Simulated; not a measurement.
# Geometry relaxation, with input and output: HfN (part 1 of 2)

System: HfN (Fm-3m, 2 atoms in the cell).
Method: DFT, LDA, PAW with the program's default frozen-core files, scalar-relativistic, no spin polarisation.

The structure was built on a prototype by a generator; it need not be a known phase. It belongs to a series of runs on one base structure; here: bulk cell relaxed. Figures and captions count atoms from 1; the log counts them from 0 in places.

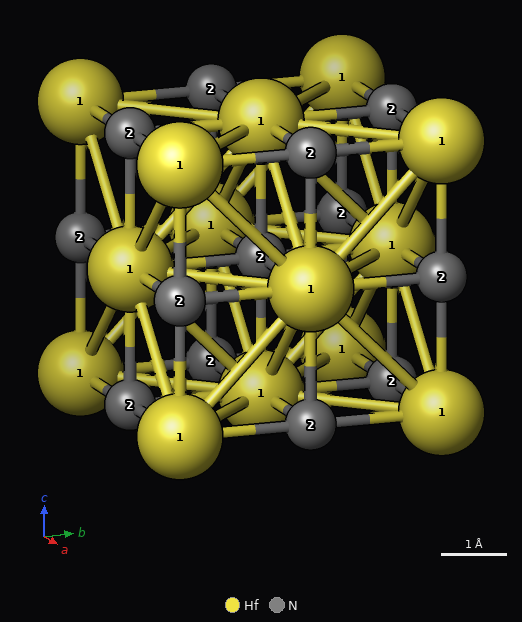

*The input geometry (ball-and-stick view of the cell 4 times as large as that of the calculation, set on its symmetry axes, seen slightly off an axis; atoms are numbered from 1 in the order of the input). An atom can appear more than once, as a periodic image.*

Near neighbours in the periodic cell (some may lie outside the picture): Hf has 12 Hf at 3.05 Å and 6 N at 2.15 Å; N has 6 Hf at 2.15 Å.

Input file
```yaml
crystal:
  lattice:
    - [0.0, 2.15443469, 2.15443469]
    - [2.15443469, 0.0, 2.15443469]
    - [2.15443469, 2.15443469, 0.0]
  atoms:
    - { symbol: Hf, position: [0.0, 0.0, 0.0] }
    - { symbol: "N", position: [0.5, 0.5, 0.5] }
kpoints:
  mp_grid: { grid: [17, 17, 17] }
scf:
  occupations: { method: fermi_dirac, width: 0.08 }
hamiltonian:
  xc: lda
  pseudopotentials: { kind: paw }
output:
  forces: true
  stress: true
  write_density: true
  write_potential: true
  elf: true
  volumetric_format: npy
relax:
  f_tol: 0.005
  max_steps: 40
  cell: {}
```

Machine: 2 threads of Intel Xeon (Granite Rapids), 64 GiB of memory available, shared host.

Launch command:
```bash
dft run input.yaml --threads 2 --pin off --max-ram 4096MiB --backend cpu --events-out ev --progress --plain --runs-dir out
```

The program's output
```
Engine: dft, x86_64-unknown-linux-gnu
Pseudopotentials: kind: paw
Pseudopotential: Hf, paw, valence charge 26, recommended cutoff 420 eV (normal), Hf.paw
Pseudopotential: N, paw, valence charge 5, recommended cutoff 420 eV (normal), N.paw
Functional definition: SPW92
  exchange = slater_x
  correlation = pw_c
Crystal: 2 atoms, lattice volume = 20.000 Å³
Basis set: ecut = 420 eV, 387 PW (Γ)
Bands: 20, of which v1, the nominal top of the filled ones, is band 16 counted from 1 (15 counted from 0)
Symmetry: 48 space group operations
Space group: Fm-3m (ITA 225), of the structure as read, at distance tolerance 2.7e-5 Å
k-points: 165 of 4913
Non-local potential: Hf, projectors of the file, l = 0: 3, l = 1: 2, l = 2: 2, l = 3: 3
Non-local potential: N, projectors of the file, l = 0: 2, l = 1: 2, l = 2: 1
PAW form: soft (Blöchl's): semilocal exchange-correlation on the pseudo side does not see the compensation charge
PAW frozen core: Hf, regenerated for the run's functional, and the local potential with it (the file was generated under x = pbe(κ = 0.804, μ = 0.2195149727645171), c = pbe(β = 0.06672455060314922))
PAW frozen core: N, regenerated for the run's functional, and the local potential with it (the file was generated under x = pbe(κ = 0.804, μ = 0.2195149727645171), c = pbe(β = 0.06672455060314922))
PAW one-centre angular grid: Hf, 590 points (default); XC on 64 Gauss nodes
PAW one-centre angular grid: N, 110 points (default); XC on 64 Gauss nodes
Initial density: superposition of atomic densities (neutral atoms: chi_scale 0, normalization atom), corrected by the library's trained network
Initial wavefunctions: pseudopotential atomic-orbital guess
Functional: x = slater, c = lda
SCF iter   1: F=—  HF=-15854.389575 eV  |F-HF|=—  |Δ(HF+E_count)|=         —  Δρ=1.21e-2  dr2=2.86e-2  ethr=1.77e-3  ⟨swp⟩=5.4  Hψ=15025  notcnv=0
preconditioner: auto → Kerker (q_TF=auto, 2.935 Å⁻¹)  [metal: Δε(μ)=0.062 eV  Ē_g=19.727 eV  σ=0.080 eV  W_gap=0.19  n_scr=14 (ndim 8)  ℏωp=44.7 eV  f_vac=0.000  D(μ)=0.54/eV (n_scr^D=0)]
SCF iter   2: F=—  HF=-15854.382106 eV  |F-HF|=—  |Δ(HF+E_count)|=   7.47e-3  Δρ=4.26e-3  dr2=2.39e-3  ethr=9.22e-5  ⟨swp⟩=1.4  Hψ=4732  notcnv=0  defer=10
SCF iter   3: F=—  HF=-15854.381600 eV  |F-HF|=—  |Δ(HF+E_count)|=   5.06e-4  Δρ=1.76e-3  dr2=3.01e-4  ethr=7.72e-6  ⟨swp⟩=2.0  Hψ=4838  notcnv=0  defer=10
SCF iter   4: F=—  HF=-15854.381492 eV  |F-HF|=—  |Δ(HF+E_count)|=   1.08e-4  Δρ=8.51e-4  dr2=5.63e-5  ethr=9.72e-7  ⟨swp⟩=2.2  Hψ=5657  notcnv=0  defer=10
SCF iter   5: F=—  HF=-15854.381476 eV  |F-HF|=—  |Δ(HF+E_count)|=   1.59e-5  Δρ=1.54e-4  dr2=1.98e-6  ethr=1.82e-7  ⟨swp⟩=2.0  Hψ=4622  notcnv=0  defer=10
SCF iter   6: F=—  HF=-15854.381476 eV  |F-HF|=—  |Δ(HF+E_count)|=   3.11e-7  Δρ=2.15e-5  dr2=4.19e-8  ethr=3.23e-10  ⟨swp⟩=7.3  Hψ=24441  notcnv=0
SCF iter   7: F=-15854.381476 eV  HF=-15854.381476 eV  |F-HF|=1.19e-8  |Δ(HF+E_count)|=   2.06e-7  Δρ=6.22e-6  dr2=6.88e-9  ethr=1.35e-10  ⟨swp⟩=9.5  Hψ=22602  notcnv=0
SCF 1 converged in 7 iterations: F = -15854.381476 eV  dr2 = 6.88e-9
  Residual-converged pass: ⟨swp⟩=1.1  Hψ=3969  notcnv=0  max |occ|·‖R‖ = 7.0e-9 eV (tolerance 1.0e-8 eV)  dr2=6.88e-9  dr2_onsite=1.79e-8  max |Δocc| = 1.6e-10
  greatest PAW one-centre occupation: 0.998 electrons in one spin orbital (limit 2), on the Hf atom at site 0 (counted from 0), in its partial waves of l = 3
relax step   1: F+E_penalty+E_count = -15854.38147593 eV  Δ(F+E_penalty+E_count) = +0.000e0 eV  max|allowed force component| = 3.681e-30 eV/Å  Δτ_max = 0.0000 Å  P = +41.350 GPa  Ω = 20.000 Å³  (7 SCF iters, dr2 threshold 1.00e-7 eV, accepted)
Crystal: 2 atoms, lattice volume = 22.873 Å³
Basis set: ecut = 420 eV, 459 PW (Γ)
Initial density: handed on by an earlier stage of this run
Initial wavefunctions: those handed on with the density
iter 1 solved again at ethr=4.09e-4 eV; its pass at ethr=3.10e-3 eV (dr2=1.27e-1 eV) is discarded
SCF iter   1: F=—  HF=-15854.646076 eV  |F-HF|=—  |Δ(HF+E_count)|=         —  Δρ=2.36e-2  dr2=1.28e-1  ethr=4.09e-4  ⟨swp⟩=2.0  Hψ=19503  notcnv=0
preconditioner: auto → Kerker (q_TF=auto, 2.870 Å⁻¹)  [metal: Δε(μ)=0.039 eV  Ē_g=19.101 eV  σ=0.080 eV  W_gap=0.12  n_scr=14 (ndim 8)  ℏωp=41.8 eV  f_vac=0.000  D(μ)=0.62/eV (n_scr^D=0)]
SCF iter   2: F=—  HF=-15854.615708 eV  |F-HF|=—  |Δ(HF+E_count)|=   3.04e-2  Δρ=4.56e-3  dr2=4.89e-3  ethr=4.09e-4  ⟨swp⟩=2.2  Hψ=5417  notcnv=0
SCF iter   3: F=—  HF=-15854.615110 eV  |F-HF|=—  |Δ(HF+E_count)|=   5.98e-4  Δρ=2.37e-3  dr2=1.16e-3  ethr=1.58e-5  ⟨swp⟩=2.0  Hψ=6315  notcnv=0
SCF iter   4: F=—  HF=-15854.615097 eV  |F-HF|=—  |Δ(HF+E_count)|=   1.25e-5  Δρ=1.65e-3  dr2=6.21e-4  ethr=3.73e-6  ⟨swp⟩=2.0  Hψ=5334  notcnv=0
SCF iter   5: F=—  HF=-15854.614856 eV  |F-HF|=—  |Δ(HF+E_count)|=   2.42e-4  Δρ=2.88e-4  dr2=2.07e-5  ethr=2.00e-6  ⟨swp⟩=2.0  Hψ=5052  notcnv=0
SCF iter   6: F=—  HF=-15854.614896 eV  |F-HF|=—  |Δ(HF+E_count)|=   4.03e-5  Δρ=1.49e-4  dr2=3.83e-6  ethr=6.68e-8  ⟨swp⟩=2.0  Hψ=5904  notcnv=0
SCF iter   7: F=—  HF=-15854.614895 eV  |F-HF|=—  |Δ(HF+E_count)|=   7.29e-7  Δρ=3.18e-5  dr2=1.39e-7  ethr=6.45e-10  ⟨swp⟩=7.3  Hψ=25315  notcnv=0
SCF iter   8: F=-15854.614895 eV  HF=-15854.614895 eV  |F-HF|=3.49e-10  |Δ(HF+E_count)|=   1.24e-7  Δρ=5.19e-6  dr2=3.17e-9  ethr=4.49e-10  ⟨swp⟩=9.4  Hψ=23310  notcnv=0
SCF 2 converged in 8 iterations: F = -15854.614895 eV  dr2 = 3.17e-9
relax step   2: F+E_penalty+E_count = -15854.61489520 eV  Δ(F+E_penalty+E_count) = -2.334e-1 eV  max|allowed force component| = 1.832e-30 eV/Å  Δτ_max = 0.0000 Å  P = -8.381 GPa  Ω = 22.873 Å³  energy of the carried Pulay correction = -1.374e-2 eV  (8 SCF iters, dr2 threshold 2.00e-7 eV, accepted)
Crystal: 2 atoms, lattice volume = 22.332 Å³
Basis set: ecut = 420 eV, 411 PW (Γ)
iter 1 solved again at ethr=8.94e-6 eV; its pass at ethr=3.10e-3 eV (dr2=2.77e-3 eV) is discarded
SCF iter   1: F=—  HF=-15854.634646 eV  |F-HF|=—  |Δ(HF+E_count)|=         —  Δρ=3.61e-3  dr2=2.81e-3  ethr=8.94e-6  ⟨swp⟩=1.4  Hψ=18212  notcnv=0
preconditioner: auto → Kerker (q_TF=auto, 2.882 Å⁻¹)  [metal: Δε(μ)=0.009 eV  Ē_g=19.123 eV  σ=0.080 eV  W_gap=0.03  n_scr=14 (ndim 8)  ℏωp=42.3 eV  f_vac=0.000  D(μ)=0.63/eV (n_scr^D=0)]
SCF iter   2: F=—  HF=-15854.633973 eV  |F-HF|=—  |Δ(HF+E_count)|=   6.72e-4  Δρ=7.51e-4  dr2=1.21e-4  ethr=8.94e-6  ⟨swp⟩=2.1  Hψ=4739  notcnv=0
SCF iter   3: F=—  HF=-15854.633951 eV  |F-HF|=—  |Δ(HF+E_count)|=   2.28e-5  Δρ=3.89e-4  dr2=2.88e-5  ethr=3.91e-7  ⟨swp⟩=2.0  Hψ=5754  notcnv=0
SCF iter   4: F=—  HF=-15854.633948 eV  |F-HF|=—  |Δ(HF+E_count)|=   2.99e-6  Δρ=2.78e-4  dr2=1.71e-5  ethr=9.30e-8  ⟨swp⟩=2.0  Hψ=5313  notcnv=0
SCF iter   5: F=—  HF=-15854.633942 eV  |F-HF|=—  |Δ(HF+E_count)|=   5.28e-6  Δρ=4.18e-5  dr2=4.44e-7  ethr=5.52e-8  ⟨swp⟩=2.0  Hψ=5827  notcnv=0
SCF iter   6: F=—  HF=-15854.633943 eV  |F-HF|=—  |Δ(HF+E_count)|=   7.27e-7  Δρ=2.32e-5  dr2=9.89e-8  ethr=6.45e-10  ⟨swp⟩=8.9  Hψ=27520  notcnv=0
SCF iter   7: F=-15854.633943 eV  HF=-15854.633943 eV  |F-HF|=4.98e-9  |Δ(HF+E_count)|=   1.82e-8  Δρ=5.43e-6  dr2=3.55e-9  ethr=3.19e-10  ⟨swp⟩=9.3  Hψ=23255  notcnv=0
SCF 3 converged in 7 iterations: F = -15854.633943 eV  dr2 = 3.55e-9
relax step   3: F+E_penalty+E_count = -15854.63394306 eV  Δ(F+E_penalty+E_count) = -1.905e-2 eV  max|allowed force component| = 3.303e-30 eV/Å  Δτ_max = 0.0000 Å  P = -1.323 GPa  Ω = 22.332 Å³  energy of the carried Pulay correction = -1.129e-2 eV  (7 SCF iters, dr2 threshold 2.00e-7 eV, accepted)
Crystal: 2 atoms, lattice volume = 22.234 Å³
iter 1 solved again at ethr=3.44e-7 eV; its pass at ethr=3.10e-3 eV (dr2=1.07e-4 eV) is discarded
SCF iter   1: F=—  HF=-15854.634810 eV  |F-HF|=—  |Δ(HF+E_count)|=         —  Δρ=6.90e-4  dr2=1.03e-4  ethr=3.44e-7  ⟨swp⟩=2.0  Hψ=16746  notcnv=0
preconditioner: auto → Kerker (q_TF=auto, 2.884 Å⁻¹)  [metal: Δε(μ)=0.010 eV  Ē_g=19.154 eV  σ=0.080 eV  W_gap=0.03  n_scr=14 (ndim 8)  ℏωp=42.4 eV  f_vac=0.000  D(μ)=0.63/eV (n_scr^D=0)]
SCF iter   2: F=—  HF=-15854.634786 eV  |F-HF|=—  |Δ(HF+E_count)|=   2.45e-5  Δρ=1.46e-4  dr2=4.49e-6  ethr=3.31e-7  ⟨swp⟩=2.0  Hψ=4515  notcnv=0
SCF iter   3: F=—  HF=-15854.634785 eV  |F-HF|=—  |Δ(HF+E_count)|=   3.09e-7  Δρ=7.29e-5  dr2=1.03e-6  ethr=6.45e-10  ⟨swp⟩=9.5  Hψ=28406  notcnv=0
SCF iter   4: F=—  HF=-15854.634785 eV  |F-HF|=—  |Δ(HF+E_count)|=   5.20e-8  Δρ=4.21e-5  dr2=3.99e-7  ethr=3.33e-9  ⟨swp⟩=2.0  Hψ=5280  notcnv=0
SCF iter   5: F=-15854.634785 eV  HF=-15854.634785 eV  |F-HF|=8.52e-9  |Δ(HF+E_count)|=   2.15e-7  Δρ=7.72e-6  dr2=1.08e-8  ethr=6.45e-10  ⟨swp⟩=9.1  Hψ=23460  notcnv=0
SCF 4 converged in 5 iterations: F = -15854.634785 eV  dr2 = 1.08e-8
relax step   4: F+E_penalty+E_count = -15854.63478514 eV  Δ(F+E_penalty+E_count) = -8.421e-4 eV  max|allowed force component| = 2.117e-29 eV/Å  Δτ_max = 0.0000 Å  P = +0.057 GPa  Ω = 22.234 Å³  energy of the carried Pulay correction = -1.084e-2 eV  (5 SCF iters, dr2 threshold 2.00e-7 eV, accepted)
Crystal: 2 atoms, lattice volume = 22.238 Å³
iter 1 solved again at ethr=4.48e-10 eV; its pass at ethr=3.10e-3 eV (dr2=1.39e-7 eV) is discarded
SCF iter   1: F=—  HF=-15854.634767 eV  |F-HF|=—  |Δ(HF+E_count)|=         —  Δρ=2.43e-5  dr2=1.35e-7  ethr=4.48e-10  ⟨swp⟩=2.0  Hψ=17000  notcnv=0
preconditioner: auto → Kerker (q_TF=auto, 2.884 Å⁻¹)  [metal: Δε(μ)=0.010 eV  Ē_g=19.156 eV  σ=0.080 eV  W_gap=0.03  n_scr=14 (ndim 8)  ℏωp=42.4 eV  f_vac=0.000  D(μ)=0.63/eV (n_scr^D=0)]
SCF iter   2: F=—  HF=-15854.634767 eV  |F-HF|=—  |Δ(HF+E_count)|=   7.92e-9  Δρ=4.53e-6  dr2=3.22e-9  ethr=2.60e-11  ⟨swp⟩=6.1  Hψ=22585  notcnv=0
SCF iter   3: F=-15854.634767 eV  HF=-15854.634767 eV  |F-HF|=2.53e-9  |Δ(HF+E_count)|=   1.87e-8  Δρ=4.19e-6  dr2=2.04e-9  ethr=1.04e-11  ⟨swp⟩=7.2  Hψ=19417  notcnv=0
SCF 5 converged in 3 iterations: F = -15854.634767 eV  dr2 = 2.04e-9
relax step   5: F+E_penalty+E_count = -15854.63476735 eV  Δ(F+E_penalty+E_count) = +1.779e-5 eV  max|allowed force component| = 7.100e-30 eV/Å  Δτ_max = 0.0000 Å  P = +0.000 GPa  Ω = 22.238 Å³  energy of the carried Pulay correction = -1.086e-2 eV  (3 SCF iters, dr2 threshold 8.05e-9 eV, accepted)
Initial wavefunctions: pseudopotential atomic-orbital guess (no wavefunctions were taken with the density)
iter 1 solved again at ethr=1.68e-7 eV; its pass at ethr=3.10e-3 eV (dr2=5.22e-5 eV) is discarded
SCF iter   1: F=—  HF=-15854.651532 eV  |F-HF|=—  |Δ(HF+E_count)|=         —  Δρ=1.02e-3  dr2=4.33e-5  ethr=1.68e-7  ⟨swp⟩=2.8  Hψ=21925  notcnv=0
preconditioner: auto → Kerker (q_TF=auto, 2.884 Å⁻¹)  [metal: Δε(μ)=0.009 eV  Ē_g=19.155 eV  σ=0.080 eV  W_gap=0.03  n_scr=14 (ndim 8)  ℏωp=42.4 eV  f_vac=0.000  D(μ)=0.63/eV (n_scr^D=0)]
SCF iter   2: F=—  HF=-15854.651530 eV  |F-HF|=—  |Δ(HF+E_count)|=   1.93e-6  Δρ=5.02e-4  dr2=8.47e-6  ethr=1.40e-7  ⟨swp⟩=2.0  Hψ=5180  notcnv=0
SCF iter   3: F=—  HF=-15854.651530 eV  |F-HF|=—  |Δ(HF+E_count)|=   1.43e-7  Δρ=1.98e-4  dr2=1.41e-6  ethr=2.73e-8  ⟨swp⟩=2.2  Hψ=4796  notcnv=0
SCF iter   4: F=—  HF=-15854.651531 eV  |F-HF|=—  |Δ(HF+E_count)|=   7.74e-7  Δρ=3.46e-5  dr2=1.16e-7  ethr=4.53e-9  ⟨swp⟩=2.8  Hψ=6858  notcnv=0
SCF iter   5: F=—  HF=-15854.651531 eV  |F-HF|=—  |Δ(HF+E_count)|=   1.92e-7  Δρ=4.19e-6  dr2=1.54e-9  ethr=3.73e-10  ⟨swp⟩=2.1  Hψ=5909  notcnv=0
SCF iter   6: F=—  HF=-15854.651531 eV  |F-HF|=—  |Δ(HF+E_count)|=   3.73e-9  Δρ=1.28e-6  dr2=1.29e-10  ethr=4.98e-12  ⟨swp⟩=2.0  Hψ=5895  notcnv=0
SCF iter   7: F=-15854.651531 eV  HF=-15854.651531 eV  |F-HF|=2.00e-11  |Δ(HF+E_count)|=  2.69e-10  Δρ=3.67e-7  dr2=1.89e-11  ethr=1.00e-12  ⟨swp⟩=6.2  Hψ=16863  notcnv=0
SCF 6 converged in 7 iterations: F = -15854.651531 eV  dr2 = 1.89e-11
relax step   6: F+E_penalty+E_count = -15854.65153074 eV  Δ(F+E_penalty+E_count) = -1.676e-2 eV  max|allowed force component| = 1.183e-29 eV/Å  Δτ_max = 0.0000 Å  P = +0.877 GPa  Ω = 22.238 Å³  stress off target by 8.77e-1 GPa  SCF on the basis re-selected at this cell (its energy is not comparable with the rows above)  (7 SCF iters)
basis re-selected at this cell: Δ(F+E_penalty+E_count) = -1.676e-2 eV, ΔP = +0.876 GPa vs the last step (what re-selecting the basis moved, of the pressure what is left beyond the Pulay correction that the steps carried, after the strain that the cell walked since its last selection, with what the two solves' SCF thresholds leave and, on support functions, any second-order correction that the steps lacked; it is no measure of the basis error at this ecutwfc). This SCF's stress stands 8.77e-1 GPa from its target on what of the cell is left free (relax.cell.stress_tol is 5.00e-2 GPa) and its largest allowed force component is 1.18e-29 eV/Å (relax.f_tol is 5.00e-3 eV/Å): not within both, so this SCF does not close the relaxation
Crystal: 2 atoms, lattice volume = 22.300 Å³
iter 1 solved again at ethr=1.38e-7 eV; its pass at ethr=3.10e-3 eV (dr2=4.27e-5 eV) is discarded
SCF iter   1: F=—  HF=-15854.651455 eV  |F-HF|=—  |Δ(HF+E_count)|=         —  Δρ=4.33e-4  dr2=4.08e-5  ethr=1.38e-7  ⟨swp⟩=2.3  Hψ=16027  notcnv=0
preconditioner: auto → Kerker (q_TF=auto, 2.882 Å⁻¹)  [metal: Δε(μ)=0.010 eV  Ē_g=19.144 eV  σ=0.080 eV  W_gap=0.03  n_scr=14 (ndim 8)  ℏωp=42.3 eV  f_vac=0.000  D(μ)=0.63/eV (n_scr^D=0)]
SCF iter   2: F=—  HF=-15854.651445 eV  |F-HF|=—  |Δ(HF+E_count)|=   9.69e-6  Δρ=9.04e-5  dr2=1.80e-6  ethr=1.32e-7  ⟨swp⟩=2.0  Hψ=4504  notcnv=0
SCF iter   3: F=—  HF=-15854.651445 eV  |F-HF|=—  |Δ(HF+E_count)|=   1.73e-7  Δρ=4.61e-5  dr2=4.26e-7  ethr=6.45e-10  ⟨swp⟩=9.0  Hψ=25734  notcnv=0
SCF iter   4: F=-15854.651445 eV  HF=-15854.651445 eV  |F-HF|=2.10e-7  |Δ(HF+E_count)|=   9.50e-9  Δρ=2.96e-5  dr2=1.96e-7  ethr=6.45e-10  ⟨swp⟩=8.7  Hψ=22881  notcnv=0
SCF 7 converged in 4 iterations: F = -15854.651445 eV  dr2 = 1.96e-7
  Residual-converged pass: ⟨swp⟩=1.0  Hψ=3967  notcnv=0  max |occ|·‖R‖ = 7.1e-9 eV (tolerance 1.0e-8 eV)  dr2=1.96e-7  dr2_onsite=7.43e-8  max |Δocc| = 1.3e-10
relax step   7: F+E_penalty+E_count = -15854.65144510 eV  Δ(F+E_penalty+E_count) = +8.564e-5 eV  max|allowed force component| = 2.104e-30 eV/Å  Δτ_max = 0.0000 Å  P = +0.019 GPa  Ω = 22.300 Å³  energy of the carried Pulay correction = -2.602e-4 eV  (4 SCF iters, dr2 threshold 2.00e-7 eV, accepted)
iter 1 solved again at ethr=1.17e-8 eV; its pass at ethr=3.10e-3 eV (dr2=3.63e-6 eV) is discarded
SCF iter   1: F=—  HF=-15854.651739 eV  |F-HF|=—  |Δ(HF+E_count)|=         —  Δρ=3.76e-5  dr2=2.15e-7  ethr=1.17e-8  ⟨swp⟩=3.4  Hψ=24096  notcnv=0
preconditioner: auto → Kerker (q_TF=auto, 2.882 Å⁻¹)  [metal: Δε(μ)=0.010 eV  Ē_g=19.142 eV  σ=0.080 eV  W_gap=0.03  n_scr=14 (ndim 8)  ℏωp=42.3 eV  f_vac=0.000  D(μ)=0.63/eV (n_scr^D=0)]
SCF iter   2: F=—  HF=-15854.651740 eV  |F-HF|=—  |Δ(HF+E_count)|=   9.54e-7  Δρ=1.88e-5  dr2=5.75e-8  ethr=6.94e-10  ⟨swp⟩=2.0  Hψ=5758  notcnv=0
SCF iter   3: F=—  HF=-15854.651740 eV  |F-HF|=—  |Δ(HF+E_count)|=   1.67e-8  Δρ=1.35e-5  dr2=3.40e-8  ethr=1.86e-10  ⟨swp⟩=2.0  Hψ=4460  notcnv=0
SCF iter   4: F=—  HF=-15854.651740 eV  |F-HF|=—  |Δ(HF+E_count)|=   1.04e-8  Δρ=3.67e-6  dr2=2.69e-9  ethr=1.10e-10  ⟨swp⟩=2.5  Hψ=5872  notcnv=0
SCF iter   5: F=—  HF=-15854.651740 eV  |F-HF|=—  |Δ(HF+E_count)|=  5.84e-10  Δρ=8.65e-7  dr2=1.73e-10  ethr=8.69e-12  ⟨swp⟩=2.0  Hψ=5836  notcnv=0
SCF iter   6: F=-15854.651740 eV  HF=-15854.651740 eV  |F-HF|=1.82e-12  |Δ(HF+E_count)|=  8.00e-11  Δρ=1.97e-7  dr2=4.00e-12  ethr=1.00e-12  ⟨swp⟩=4.9  Hψ=17540  notcnv=0
SCF 8 converged in 6 iterations: F = -15854.651740 eV  dr2 = 4.00e-12
relax step   8: F+E_penalty+E_count = -15854.65174007 eV  Δ(F+E_penalty+E_count) = -2.950e-4 eV  max|allowed force component| = 4.930e-30 eV/Å  Δτ_max = 0.0000 Å  P = +0.024 GPa  Ω = 22.300 Å³  stress off target by 2.44e-2 GPa  SCF on the basis re-selected at this cell (its energy is not comparable with the rows above)  (6 SCF iters)
```
